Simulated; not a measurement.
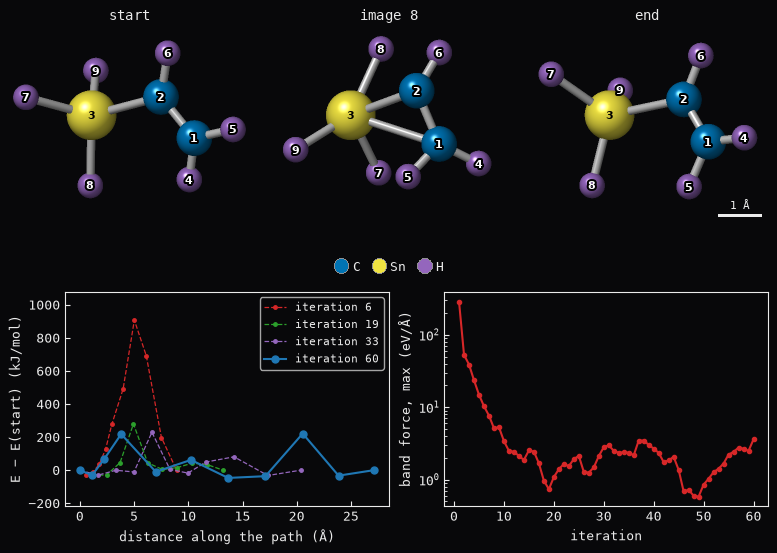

NEB run on C₂H₆Sn. Images are numbered from 0 (start) to 10 (end). The plot follows the band through its iterations. Style: ball-and-stick. Shown at a tilt.

All numbers below come from an electronic-structure code, RKS PBE0-D4/def2-SVP. Run with 9 movable images; climbing image; force threshold 0.05 eV/Å; iteration limit 60; starting path through a guess of the saddle point; end points as typed, not relaxed.

> Judge this run.

The result isn't final. The band hadn't converged when the run stopped after 60 iterations. The largest component of the band force went from 290 to 3.6 eV/Å. The barrier read from it is provisional: over the last two iterations the highest image moved from 209.5 kJ/mol to 221.8 kJ/mol. The end points weren't relaxed, so energies relative to them aren't barriers between minima. The first iteration put the highest image at 14411.6 kJ/mol. Relative to the start the highest point is image 8 at +221.8 kJ/mol and the end lies at +0.9 kJ/mol, but the profile dips to −46.6 kJ/mol at image 6 on the way, so there may be more than one step; on an unconverged band the side maxima are provisional.

The run took 14 min on 1 thread of AMD EPYC 9R45 96-Core Processor (Zen 5), on a shared host, peak memory 0.21 GiB.
